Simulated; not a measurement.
# Free-standing square Co monolayer, spacing 2.8 A from above and from the side

Free-standing square Co monolayer, spacing 2.8 A; a = 2.800 Å in the plane. The atoms were relaxed with LDA.

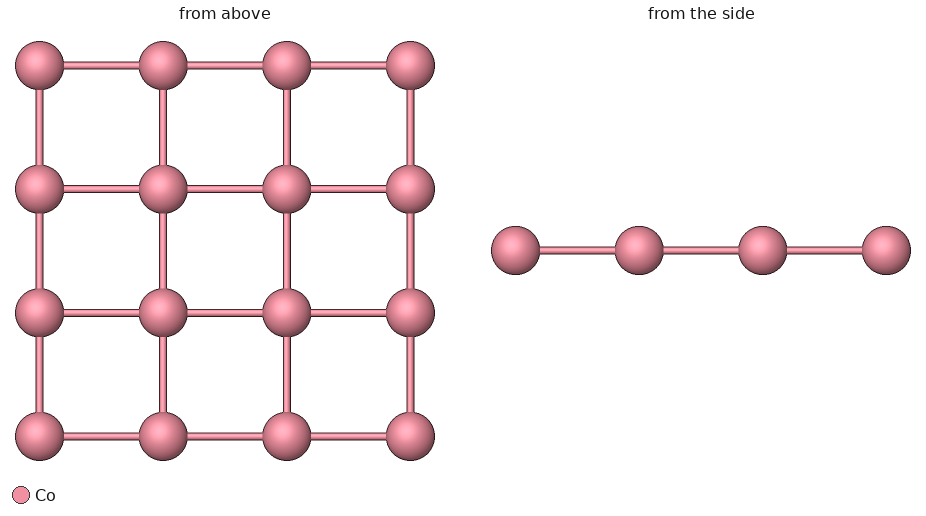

All atoms lie in one plane. Each Co has four Co neighbours, 2.80 Å away, in a flat square.

The run (relaxation of atoms, LDA, spin-polarised, Co, 1 atom, k-mesh 12×12×1, cutoff 420 eV) took 0.93 s on 4 threads of AMD EPYC 9B45 (Zen 5), shared host.
